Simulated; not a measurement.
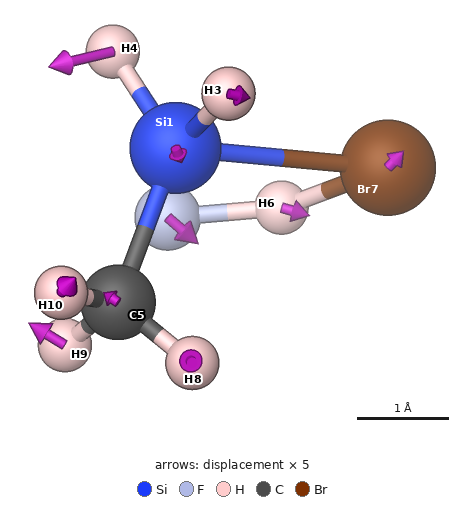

This is a constrained relaxation of CH6BrFSi. The starting structure is drawn; purple arrows show the displacements, magnified 5 times. The two geometries are superimposed by the best rigid fit.

A ball-and-stick model, seen from a free direction.

The reaction that was planned forms Si1–Br7, F2–H6 and breaks Si1–F2, H6–Br7 (atoms numbered from 1 in input order).

Method: RKS PBE0-D4/def2-SVP. Set-up: held fixed: the distance between atoms 1 (Si) and 7 (Br), the distance between atoms 2 (F) and 6 (H), the distance between atoms 1 (Si) and 2 (F), the distance between atoms 6 (H) and 7 (Br), counting from 1; force threshold 0.04 eV/Å; at most 150 steps.

Question: Which element moves most?

Answer: Hydrogen: up to 0.17 Å, against 0.09 Å for fluorine.

Question: What happened in the run?

Answer: Over 3 geometry steps the energy falls by 9.09 kJ/mol. The largest force component left free by the constraints goes from 1.1 to 0.028 eV/Å. The largest move after the best rigid fit is that of an H atom, 0.17 Å. By element the largest moves are H 0.17 Å, F 0.09 Å, Br 0.05 Å, Si 0.05 Å, C 0.04 Å. Near-neighbour distances that change, for instance: H–Si 1.449 → 1.485 Å, C–Si 1.888 → 1.859 Å, H–Si 1.473 → 1.500 Å, C–H 1.088 → 1.102 Å. Among the angles between lasting bonds that change: H–Si–C 129.3° → 122.6°, H–Si–Br 107.9° → 114.6°, C–Si–Br 109.8° → 113.4°. The run took 4.7 s on 8 threads of Arm Neoverse V1, with other jobs on the host.
